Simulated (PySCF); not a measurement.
C$_{3}$H$_{7}$N$_{3}$OSi (SMILES COc1cnn([SiH3])n1)

Input

```
{"job": {"kind": "nmr", "xc": "PBE0", "basis": "pcSseg-1"}, "charge": 0, "multiplicity": 1}
C     -2.585283    -0.837830    -0.341259
O     -2.171550     0.465688     0.019114
C     -0.849486     0.626713     0.117873
C     -0.169118     1.826637     0.440983
N      1.118048     1.564066     0.432270
N      1.230354     0.284117     0.123405
Si     2.754742    -0.581143    -0.004989
N      0.055386    -0.316313    -0.074401
H     -2.274242    -1.565256     0.412852
H     -2.153245    -1.126136    -1.302833
H     -3.670548    -0.802687    -0.407674
H     -0.564005     2.794430     0.662636
H      3.743991     0.450122     0.271867
H      2.712498    -1.651587     0.989534
H      2.818044    -1.122832    -1.361288
```

Run with:

```sh
OMP_NUM_THREADS=1 python probes_run.py task.json out
```

Geometry: GFN2-xTB.

Computed with PBE0/pcSseg-1, SCF density, gas phase, non-relativistic in PySCF.

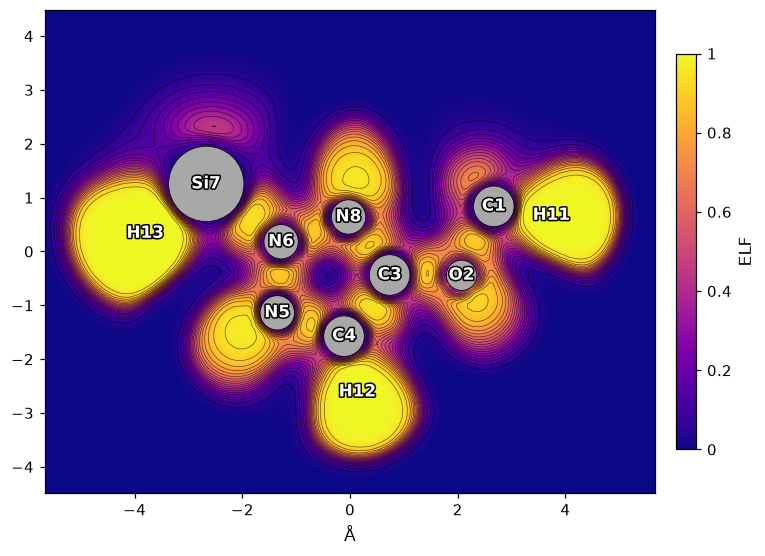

Figure 1. Electron localisation function on the plane of atoms N5, C4 and H12. Grey discs cover the atomic cores.

**What do the fields say about this system?**

The plane passes through C, O, N, Si and H nuclei.
C–N (1.31 Å): the ELF peaks at about 0.90 between the atoms; a covalent bond.
N–N (1.32 Å): the ELF peaks at about 0.90 between the atoms, as expected for a covalent bond.
C–O (1.34 Å): the ELF peaks at about 0.90 between the atoms: a shared but strongly polarised pair.
C–C (1.42 Å): the ELF peaks at about 0.95 between the atoms (a covalent bond).
Si–N (1.76 Å): the ELF peaks at about 0.95 between the atoms (a shared but strongly polarised pair).
The ELF also peaks beside N5, O2 and N8, away from the bonds: lone-pair regions.

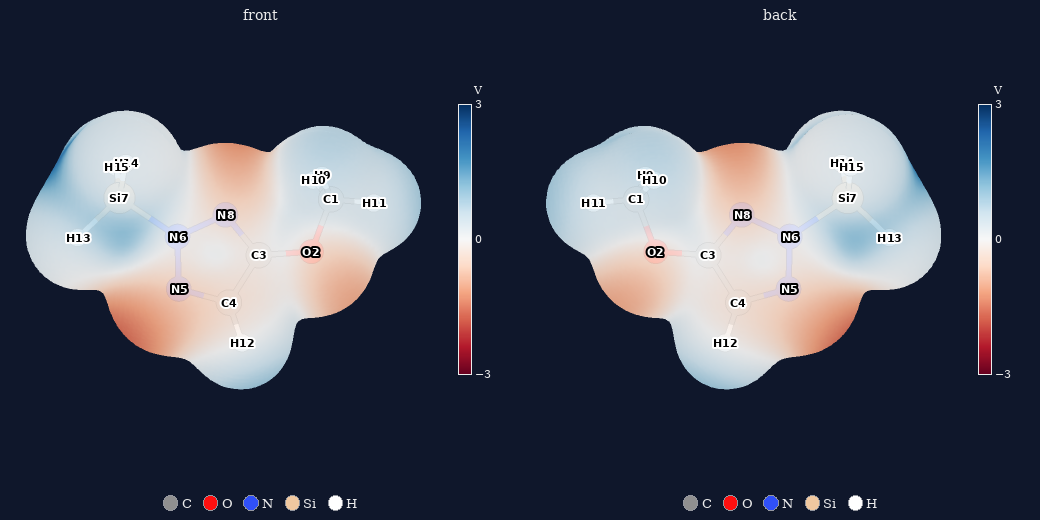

Figure 2. The molecular electrostatic potential painted on the density surface at 0.002 e/bohr³, seen from the front and from behind; red is negative and blue positive.

**Where is the surface potential most negative and most positive?**

The most negative region (about −1.6 V, or −37 kcal/mol for a unit charge) lies over N5, the most positive (about +2.0 V, or +46 kcal/mol for a unit charge) over Si7. N5 is a likely acceptor of a hydrogen bond.

**How polar is the molecule by this calculation?**

Its dipole moment is 1.54 D.

Run time: the PBE0/pcSseg-1 NMR shielding run behind this (15 atoms in its input) took 84 s (wall time) on one thread (processor not recorded).
